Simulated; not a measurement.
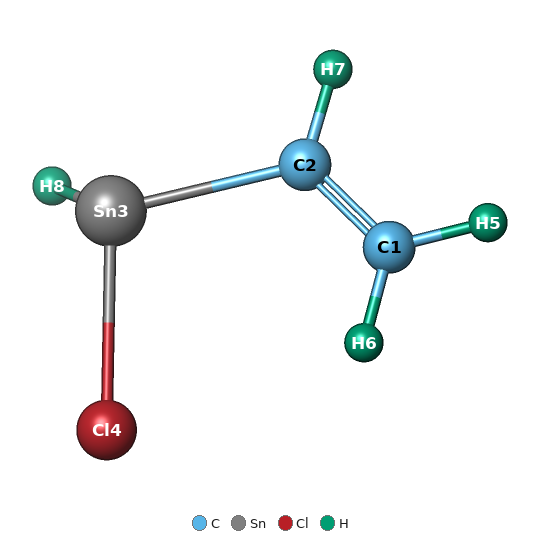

The atoms are numbered. Charge 0, doublet. The computed structure is the end point of a PBE0-D4/def2-TZVP optimisation.

What is the geometry at C1?

C1 has 3 neighbours (C2 at 1.33, H5 at 1.09, H6 at 1.09 Å); the arrangement is trigonal planar.

How are the neighbours of atom 3 arranged?

Sn3 has 3 neighbours (C2 at 2.13, Cl4 at 2.35, H8 at 1.73 Å); the arrangement is trigonal pyramidal.

How are the neighbours of atom 2 arranged?

C2 has 3 neighbours (C1 at 1.33, Sn3 at 2.13, H7 at 1.09 Å); the arrangement is trigonal planar.

What is the dihedral angle C1–C2–Sn3–Cl4?

11° in size, that is syn (eclipsed).

Run time: the PBE0-D4/def2-TZVP relaxation behind this (8 atoms in its input) took 30 s (wall time) on 4 threads of Arm Neoverse V2. The host was shared, and the program was a development build.
